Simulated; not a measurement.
# Relaxation around Cr on the B site in BAs

Cr on the B site in BAs, a crystal with space group F4̄3m: neutral, in a supercell of 54 atoms whose total spin moment was set to 3 μB. The atoms were relaxed with r²SCAN.

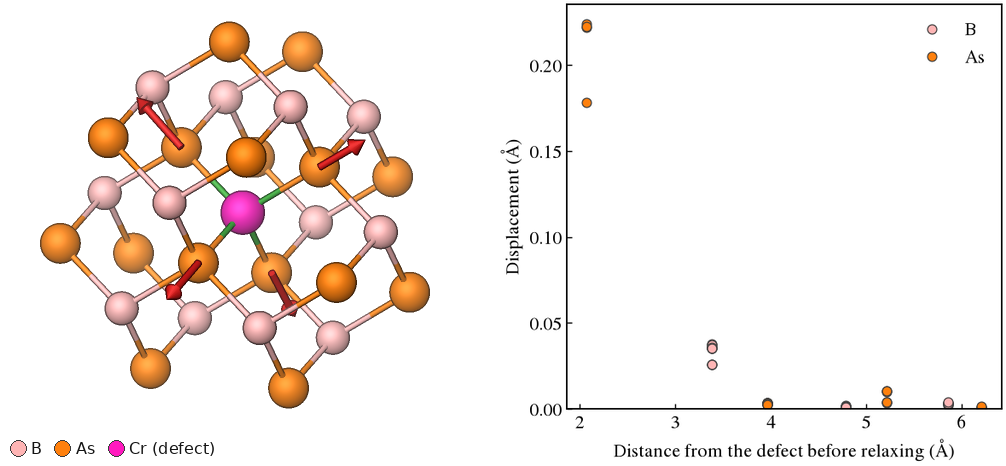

Left: the surroundings of the defect before relaxing, with arrows 7 times as long as the displacements. Right: how far each other atom moves.

The nearest neighbours of the Cr atom are four As. Their distance from it grows from 2.07 to 2.28 Å on average. The largest displacement of another atom is 0.22 Å; beyond 5.1 Å, half the shortest distance between a defect and its periodic image, no atom moves by more than 0.02 Å.

The run (relaxation of atoms, r2SCAN, spin-polarised, CrB26As27, 54 atoms, k-mesh 2×2×2, cutoff 500 eV) took 17 min on 4 threads of Arm Neoverse V1, shared host.
